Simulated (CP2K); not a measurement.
# CH7Si2 (SMILES C[SiH][SiH3]), step by step

We compute a structure relaxation (GFN2-xTB), then a structure relaxation (GFN2-xTB), then a geometry optimisation (GFN2-xTB), then a structure relaxation (GFN2-xTB), then a structure relaxation (GFN2-xTB), then a geometry optimisation (GFN2-xTB) of CH7Si2. 

Program for the calculation: CP2K 2026.2.

4 further runs of the same task are left out: 2 that didn't finish, 2 set aside as unsound or not needed.

## (1) Starting point

CH7Si2 has 10 atoms, charge 0, and is taken as a doublet. SMILES: `C[SiH][SiH3]`. One bond was lengthened or shortened from a relaxed shape. The run starts from this shape.

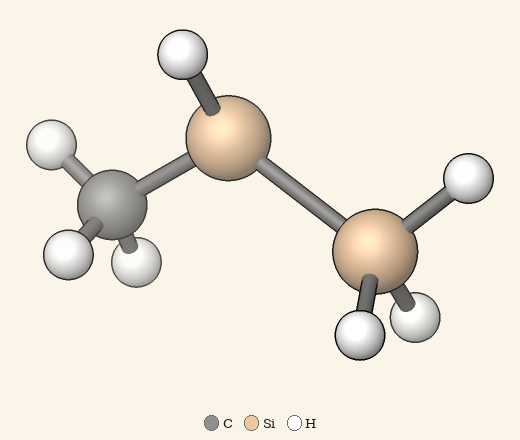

Viewed from a chosen angle; carbon grey, silicon light orange, hydrogen white.

## (2) A structure relaxation at GFN2-xTB (held atoms (2, 1), held value 1.7178 angstrom, restraint k 0.5 a.u.) (run 1)

Input file molecule.pdb:

```
HETATM    1 C    MOL A   1      -1.237   0.558  -0.888  1.00  0.00           C
HETATM    2 Si   MOL A   1       0.377  -0.030  -0.857  1.00  0.00          SI
HETATM    3 Si   MOL A   1       1.155  -0.780   1.155  1.00  0.00          SI
HETATM    4 H    MOL A   1      -1.322   1.482  -0.318  1.00  0.00           H
HETATM    5 H    MOL A   1      -1.928  -0.159  -0.452  1.00  0.00           H
HETATM    6 H    MOL A   1      -1.574   0.767  -1.899  1.00  0.00           H
HETATM    7 H    MOL A   1       1.173   0.961  -1.605  1.00  0.00           H
HETATM    8 H    MOL A   1       0.290  -1.867   1.632  1.00  0.00           H
HETATM    9 H    MOL A   1       1.285   0.138   2.299  1.00  0.00           H
HETATM   10 H    MOL A   1       2.498  -1.332   0.946  1.00  0.00           H
END
```

Input file mol.inp:

```
&GLOBAL
   PROJECT mol
   RUN_TYPE GEO_OPT
   PRINT_LEVEL LOW
&END GLOBAL

&FORCE_EVAL
   METHOD Quickstep
   &DFT
      CHARGE 0
      MULTIPLICITY 2
      LSD T
      &QS
         METHOD XTB
         EPS_DEFAULT 1.0E-10
         &XTB
            GFN_TYPE TBLITE
            &TBLITE
               METHOD GFN2
            &END TBLITE
            CHECK_ATOMIC_CHARGES F
         &END XTB
      &END QS
      &POISSON
         PERIODIC NONE
         POISSON_SOLVER ANALYTIC
      &END POISSON
      &SCF
         SCF_GUESS ATOMIC
         EPS_SCF 1.0E-06
         MAX_SCF 150
         ADDED_MOS 4
         &DIAGONALIZATION
            ALGORITHM STANDARD
         &END DIAGONALIZATION
         &MIXING
            METHOD DIRECT_P_MIXING
            ALPHA 0.4
         &END MIXING
         &SMEAR ON
            METHOD FERMI_DIRAC
            ELECTRONIC_TEMPERATURE [K] 300
         &END SMEAR
      &END SCF
      &PRINT
         &MOMENTS
            PERIODIC F
            REFERENCE COM
            MAX_MOMENT 1
         &END MOMENTS
         &MULLIKEN OFF
         &END MULLIKEN
         &HIRSHFELD OFF
         &END HIRSHFELD
      &END PRINT
   &END DFT
   &SUBSYS
      # vacuum box
      &CELL
         ABC [angstrom] 16.4 15.3 16.2
         PERIODIC NONE
      &END CELL
      &TOPOLOGY
         COORD_FILE_NAME molecule.pdb
         COORD_FILE_FORMAT PDB
         CONN_FILE_FORMAT OFF
         &CENTER_COORDINATES
         &END CENTER_COORDINATES
      &END TOPOLOGY
      &COLVAR
         &DISTANCE
            ATOMS 2 1
         &END DISTANCE
      &END COLVAR
   &END SUBSYS
&END FORCE_EVAL

&MOTION
   &GEO_OPT
      OPTIMIZER BFGS
      MAX_ITER 100
      MAX_FORCE 0.001
      RMS_FORCE 6.7E-04
   &END GEO_OPT
   &CONSTRAINT
      &COLLECTIVE
         COLVAR 1
         INTERMOLECULAR T
         TARGET [angstrom] 1.7178
         &RESTRAINT
            K 0.5
         &END RESTRAINT
      &END COLLECTIVE
   &END CONSTRAINT
   &PRINT
      &TRAJECTORY
         &EACH
            GEO_OPT 1
         &END EACH
      &END TRAJECTORY
      &FORCES ON
         &EACH
            GEO_OPT 1
         &END EACH
      &END FORCES
      &RESTART OFF
      &END RESTART
      &RESTART_HISTORY OFF
      &END RESTART_HISTORY
   &END PRINT
&END MOTION
```

Started as:

```
OMP_NUM_THREADS=1 cp2k.psmp mol.inp > mol.out
```

Standard output:

```text
CP2K| version string:                                       CP2K version 2026.2
[...]
 GLOBAL| Method name                                                        CP2K
[...]
 GLOBAL| Run type                                                        GEO_OPT
[...]
                             - Atoms:                                         10
[...]
                             - Spherical basis functions:                     29
[...]
 Number of electrons:                                                         10
[...]
  *** SCF run converged in    15 steps ***
[...]
 ENERGY| Total FORCE_EVAL ( QS ) energy [hartree]             -9.080120999343290
[...]
 OPT| Step number                                                              0
[...]
 OPT| Total energy [hartree]                                       -9.0801209993
[...]
 OPT| Step number                                                              7
[...]
 OPT| Total energy [hartree]                                       -9.0861255414
[...]
 OPT| Step number                                                              8
[...]
 OPT| Total energy [hartree]                                       -9.0861267348
[...]
 ***                    GEOMETRY OPTIMIZATION COMPLETED                      ***
[...]
  *** SCF run converged in     3 steps ***
[...]
  Fermi energy:                                                -0.27693901726585
[...]
 TB_DIPOLE| Moment [Debye]         -0.03014449      -0.06851461      -0.89277525
 TB_DIPOLE| Derivative [a.u.]       0.00000000       0.00000000       0.00000000
 ENERGY| Total FORCE_EVAL ( QS ) energy [hartree]             -9.086126734833057
[...]
```

Wall time 1.2 s (1 thread of Intel Xeon 6975P-C (Granite Rapids), shared host); peak memory 0.19 GiB.

The path in brief:

| step | energy from the first frame kept (eV) |
| --- | --- |
| 1 | 0.0000 |
| 2 | -0.2753 |
| 3 | -0.2787 |
| 4 | -0.2811 |
| 5 | -0.2826 |
| 6 | -0.2829 |
| 7 | -0.2830 |
| 8 | -0.2830 |
| 9 | -0.2830 |

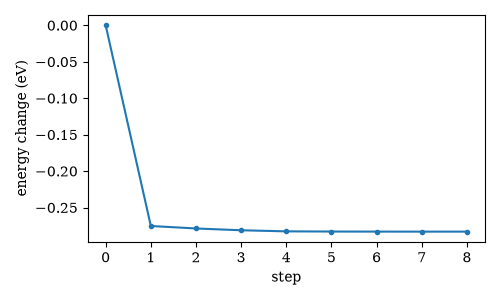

Energy along the run.

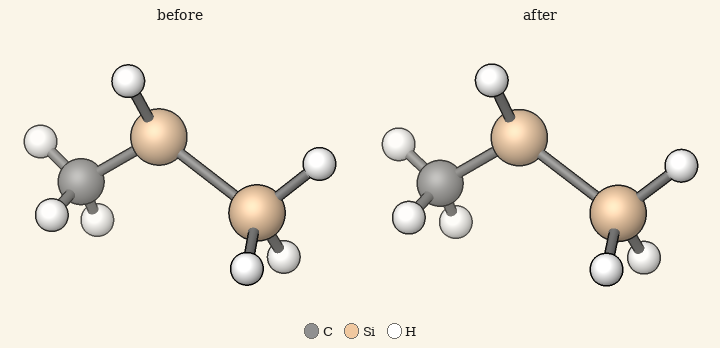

Before and after, at one scale.

After the run. Bond lengths: C1–Si2 1.762 Å, Si2–Si3 2.285 Å, C1–H4 1.094 Å, C1–H5 1.091 Å, C1–H6 1.091 Å, Si2–H7 1.475 Å, Si3–H8 1.469 Å, Si3–H9 1.472 Å, Si3–H10 1.464 Å. Some angles: C1–Si2–Si3 116.6°, C1–Si2–H7 108.3°, Si3–Si2–H7 118.2°, Si2–C1–H4 112.7°, Si2–C1–H5 112.6°, Si2–C1–H6 113.7°, Si2–Si3–H8 109.3°, Si2–Si3–H9 119.1°, Si2–Si3–H10 109.2°, H4–C1–H5 105.6°.

## (3) A geometry optimisation at GFN2-xTB (held atoms (2, 1), held value 1.8132 angstrom, restraint k 0.5 a.u.) (run 2)

Input file molecule.pdb:

```
HETATM    1 C    MOL A   1      -1.326   0.591  -0.889  1.00  0.00           C
HETATM    2 Si   MOL A   1       0.377  -0.030  -0.857  1.00  0.00          SI
HETATM    3 Si   MOL A   1       1.155  -0.780   1.155  1.00  0.00          SI
HETATM    4 H    MOL A   1      -1.411   1.515  -0.320  1.00  0.00           H
HETATM    5 H    MOL A   1      -2.017  -0.126  -0.453  1.00  0.00           H
HETATM    6 H    MOL A   1      -1.663   0.799  -1.901  1.00  0.00           H
HETATM    7 H    MOL A   1       1.173   0.961  -1.605  1.00  0.00           H
HETATM    8 H    MOL A   1       0.290  -1.867   1.632  1.00  0.00           H
HETATM    9 H    MOL A   1       1.285   0.138   2.299  1.00  0.00           H
HETATM   10 H    MOL A   1       2.498  -1.332   0.946  1.00  0.00           H
END
```

Input file mol.inp:

```
&global
  project mol
  run_type GEO_OPT
  print_level LOW
&end

&force_eval
  method QS
  &dft
    charge 0
    multiplicity 2
    uks T
    &qs
      method XTB
      eps_default 1.0E-10
      &xtb
        gfn_type TBLITE
        &tblite
          method GFN2
        &end
        check_atomic_charges F
      &end
    &end
    &poisson
      periodic NONE
      poisson_solver ANALYTIC
    &end
    &scf
      scf_guess ATOMIC
      eps_scf 1.0E-06
      max_scf 150
      added_mos 4
      &diagonalization
        algorithm STANDARD
      &end
      &mixing
        method DIRECT_P_MIXING
        alpha 0.4
      &end
      &smear ON
        method FERMI_DIRAC
        electronic_temperature [K] 300
      &end
    &end
    &print
      &moments
        periodic F
        reference COM
        max_moment 1
      &end
      &mulliken OFF
      &end
      &hirshfeld OFF
      &end
    &end
  &end
  &subsys
    &cell
      abc [angstrom] 16.5 15.4 16.2
      periodic NONE
    &end
    &topology
      coord_file_name molecule.pdb
      coord_file_format PDB
      conn_file_format OFF
      &center_coordinates
      &end
    &end
    &colvar
      &distance
        atoms 2 1
      &end
    &end
  &end
&end

&motion
  &geo_opt
    optimizer BFGS
    max_iter 100
    max_force 0.001
    rms_force 6.7E-04
  &end
  &constraint
    &collective
      colvar 1
      intermolecular T
      target [angstrom] 1.8132
      &restraint
        k 0.5
      &end
    &end
  &end
  &print
    &trajectory
      &each
        geo_opt 1
      &end
    &end
    &forces ON
      &each
        geo_opt 1
      &end
    &end
    &restart OFF
    &end
    &restart_history OFF
    &end
  &end
&end
```

Started as:

```
OMP_NUM_THREADS=1 cp2k.psmp mol.inp > mol.out
```

Standard output:

```text
CP2K| version string:                                       CP2K version 2026.2
[...]
 GLOBAL| Method name                                                        CP2K
[...]
 GLOBAL| Run type                                                        GEO_OPT
[...]
                             - Atoms:                                         10
[...]
                             - Spherical basis functions:                     29
[...]
 Number of electrons:                                                         10
[...]
  *** SCF run converged in    15 steps ***
[...]
 ENERGY| Total FORCE_EVAL ( QS ) energy [hartree]             -9.095462000508642
[...]
 OPT| Step number                                                              0
[...]
 OPT| Total energy [hartree]                                       -9.0954620005
[...]
 OPT| Step number                                                              6
[...]
 OPT| Total energy [hartree]                                       -9.0965002363
[...]
 OPT| Step number                                                              7
[...]
 OPT| Total energy [hartree]                                       -9.0965011838
[...]
 ***                    GEOMETRY OPTIMIZATION COMPLETED                      ***
[...]
  *** SCF run converged in     3 steps ***
[...]
  Fermi energy:                                                -0.27788484295797
[...]
 TB_DIPOLE| Moment [Debye]          0.02369688      -0.07190302      -0.92101766
 TB_DIPOLE| Derivative [a.u.]       0.00000000       0.00000000       0.00000000
 ENERGY| Total FORCE_EVAL ( QS ) energy [hartree]             -9.096501183803237
[...]
```

Run time: 1.2 s. Hardware: 1 thread of Intel Xeon 6975P-C (Granite Rapids), shared host; peak memory 0.19 GiB.

Step by step:

| step | energy from the first frame kept (eV) |
| --- | --- |
| 1 | 0.0000 |
| 2 | -0.0793 |
| 3 | -0.0802 |
| 4 | -0.0812 |
| 5 | -0.0816 |
| 6 | -0.0817 |
| 7 | -0.0817 |
| 8 | -0.0817 |

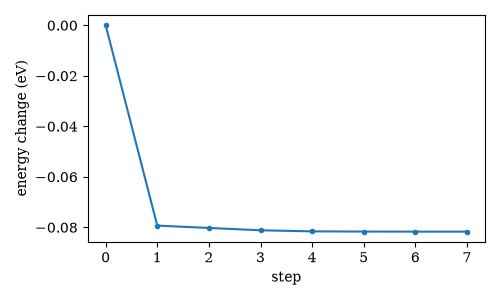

Energy along the run.

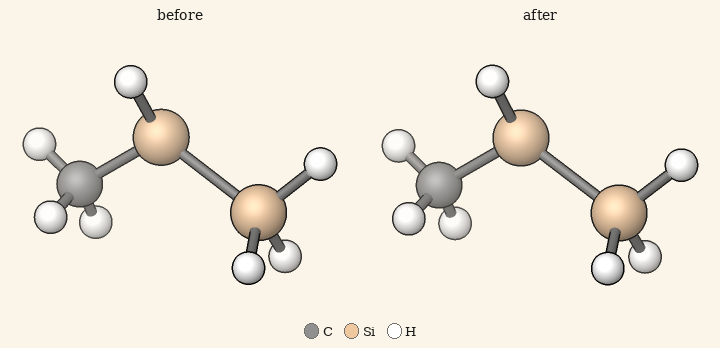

Before and after, at one scale.

After the run. Bond lengths: C1–Si2 1.832 Å, Si2–Si3 2.283 Å, C1–H4 1.091 Å, C1–H5 1.089 Å, C1–H6 1.089 Å, Si2–H7 1.474 Å, Si3–H8 1.468 Å, Si3–H9 1.472 Å, Si3–H10 1.465 Å. Some angles: C1–Si2–Si3 116.8°, C1–Si2–H7 107.3°, Si3–Si2–H7 118.8°, Si2–C1–H4 111.8°, Si2–C1–H5 111.9°, Si2–C1–H6 112.8°, Si2–Si3–H8 109.4°, Si2–Si3–H9 119.3°, Si2–Si3–H10 108.8°, H4–C1–H5 106.6°.

## (4) A structure relaxation at GFN2-xTB (held atoms (2, 1), held value 1.9087 angstrom, restraint k 0.5 a.u.) (run 3)

Input file molecule.pdb:

```
HETATM    1 C    MOL A   1      -1.416   0.624  -0.891  1.00  0.00           C
HETATM    2 Si   MOL A   1       0.377  -0.030  -0.857  1.00  0.00          SI
HETATM    3 Si   MOL A   1       1.155  -0.780   1.155  1.00  0.00          SI
HETATM    4 H    MOL A   1      -1.501   1.547  -0.322  1.00  0.00           H
HETATM    5 H    MOL A   1      -2.107  -0.094  -0.455  1.00  0.00           H
HETATM    6 H    MOL A   1      -1.753   0.832  -1.903  1.00  0.00           H
HETATM    7 H    MOL A   1       1.173   0.961  -1.605  1.00  0.00           H
HETATM    8 H    MOL A   1       0.290  -1.867   1.632  1.00  0.00           H
HETATM    9 H    MOL A   1       1.285   0.138   2.299  1.00  0.00           H
HETATM   10 H    MOL A   1       2.498  -1.332   0.946  1.00  0.00           H
END
```

Input file qs.inp:

```
&GLOBAL
  PROJECT_NAME qs
  RUN_TYPE GEO_OPT
  PRINT_LEVEL LOW
&END GLOBAL

&FORCE_EVAL
  METHOD QS
  &DFT
    MULTIPLICITY 2
    UNRESTRICTED_KOHN_SHAM T
    ! Quickstep
    &QS
      METHOD XTB
      EPS_DEFAULT 1.0E-10
      &XTB
        GFN_TYPE TBLITE
        &TBLITE
          METHOD GFN2
        &END TBLITE
        CHECK_ATOMIC_CHARGES F
      &END XTB
    &END QS
    ! isolated system
    &POISSON
      PERIODIC NONE
      POISSON_SOLVER ANALYTIC
    &END POISSON
    ! SCF settings
    &SCF
      SCF_GUESS ATOMIC
      EPS_SCF 1.0E-06
      MAX_SCF 150
      ADDED_MOS 4
      &DIAGONALIZATION
        ALGORITHM STANDARD
      &END DIAGONALIZATION
      &MIXING
        METHOD DIRECT_P_MIXING
        ALPHA 0.4
      &END MIXING
      &SMEAR ON
        METHOD FERMI_DIRAC
        ELECTRONIC_TEMPERATURE [K] 300
      &END SMEAR
    &END SCF
    &PRINT
      &MOMENTS
        PERIODIC F
        REFERENCE COM
        MAX_MOMENT 1
      &END MOMENTS
      &MULLIKEN OFF
      &END MULLIKEN
      &HIRSHFELD OFF
      &END HIRSHFELD
    &END PRINT
  &END DFT
  ! atoms, cell and kinds
  &SUBSYS
    &CELL
      ABC 16.6 15.4 16.2
      PERIODIC NONE
    &END CELL
    &TOPOLOGY
      COORD_FILE_NAME molecule.pdb
      COORD_FILE_FORMAT PDB
      CONN_FILE_FORMAT OFF
      &CENTER_COORDINATES
      &END CENTER_COORDINATES
    &END TOPOLOGY
    &COLVAR
      &DISTANCE
        ATOMS 2 1
      &END DISTANCE
    &END COLVAR
  &END SUBSYS
&END FORCE_EVAL

! ionic moves
&MOTION
  &GEO_OPT
    OPTIMIZER BFGS
    MAX_ITER 100
    MAX_FORCE 0.001
    RMS_FORCE 6.7E-04
  &END GEO_OPT
  &CONSTRAINT
    &COLLECTIVE
      COLVAR 1
      INTERMOLECULAR T
      TARGET [angstrom] 1.9087
      &RESTRAINT
        K 0.5
      &END RESTRAINT
    &END COLLECTIVE
  &END CONSTRAINT
  &PRINT
    &TRAJECTORY
      &EACH
        GEO_OPT 1
      &END EACH
    &END TRAJECTORY
    &FORCES ON
      &EACH
        GEO_OPT 1
      &END EACH
    &END FORCES
    &RESTART OFF
    &END RESTART
    &RESTART_HISTORY OFF
    &END RESTART_HISTORY
  &END PRINT
&END MOTION
```

Started as:

```
OMP_NUM_THREADS=1 cp2k.psmp -i qs.inp > qs.out 2>&1
```

Standard output:

```text
CP2K| version string:                                       CP2K version 2026.2
[...]
 GLOBAL| Method name                                                        CP2K
[...]
 GLOBAL| Run type                                                        GEO_OPT
[...]
                             - Atoms:                                         10
[...]
                             - Spherical basis functions:                     29
[...]
 Number of electrons:                                                         10
[...]
  *** SCF run converged in    15 steps ***
[...]
 ENERGY| Total FORCE_EVAL ( QS ) energy [hartree]             -9.099370487274106
[...]
 OPT| Step number                                                              0
[...]
 OPT| Total energy [hartree]                                       -9.0993704873
[...]
 OPT| Step number                                                              5
[...]
 OPT| Total energy [hartree]                                       -9.0994045531
[...]
 OPT| Step number                                                              6
[...]
 OPT| Total energy [hartree]                                       -9.0994049230
[...]
 ***                    GEOMETRY OPTIMIZATION COMPLETED                      ***
[...]
  *** SCF run converged in     3 steps ***
[...]
  Fermi energy:                                                -0.27886041354489
[...]
 TB_DIPOLE| Moment [Debye]          0.09344328      -0.08257574      -0.94417383
 TB_DIPOLE| Derivative [a.u.]       0.00000000       0.00000000       0.00000000
 ENERGY| Total FORCE_EVAL ( QS ) energy [hartree]             -9.099404922961318
[...]
```

It took 1.1 s on 1 thread of Intel Xeon 6975P-C (Granite Rapids), shared host; peak memory 0.19 GiB.

Steps, from the record of the run:

| step | energy from the first frame kept (eV) |
| --- | --- |
| 1 | 0.0000 |
| 2 | 0.0001 |
| 3 | -0.0004 |
| 4 | -0.0004 |
| 5 | -0.0005 |
| 6 | -0.0005 |
| 7 | -0.0005 |

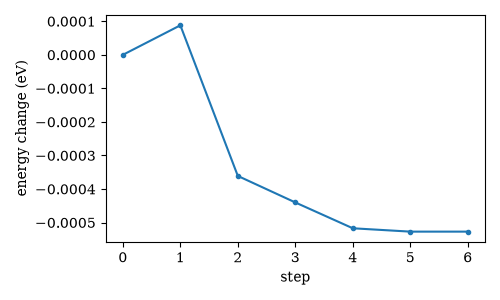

Energy along the run.

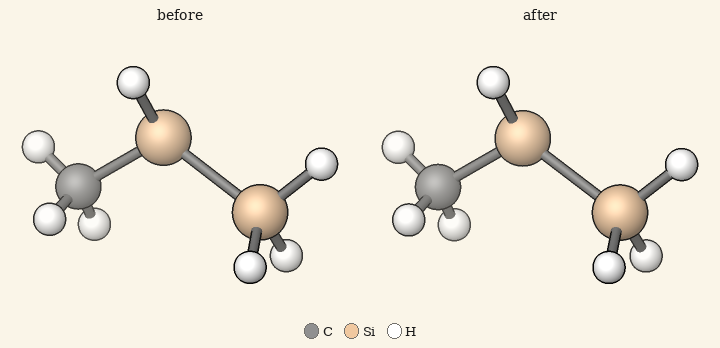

Before and after, at one scale.

After the run. Bond lengths: C1–Si2 1.909 Å, Si2–Si3 2.282 Å, C1–H4 1.088 Å, C1–H5 1.087 Å, C1–H6 1.086 Å, Si2–H7 1.473 Å, Si3–H8 1.468 Å, Si3–H9 1.472 Å, Si3–H10 1.466 Å. Some angles: C1–Si2–Si3 116.9°, C1–Si2–H7 106.2°, Si3–Si2–H7 119.4°, Si2–C1–H4 111.0°, Si2–C1–H5 111.3°, Si2–C1–H6 111.8°, Si2–Si3–H8 109.4°, Si2–Si3–H9 119.4°, Si2–Si3–H10 108.5°, H4–C1–H5 107.5°.

[end of part 1 of 2]
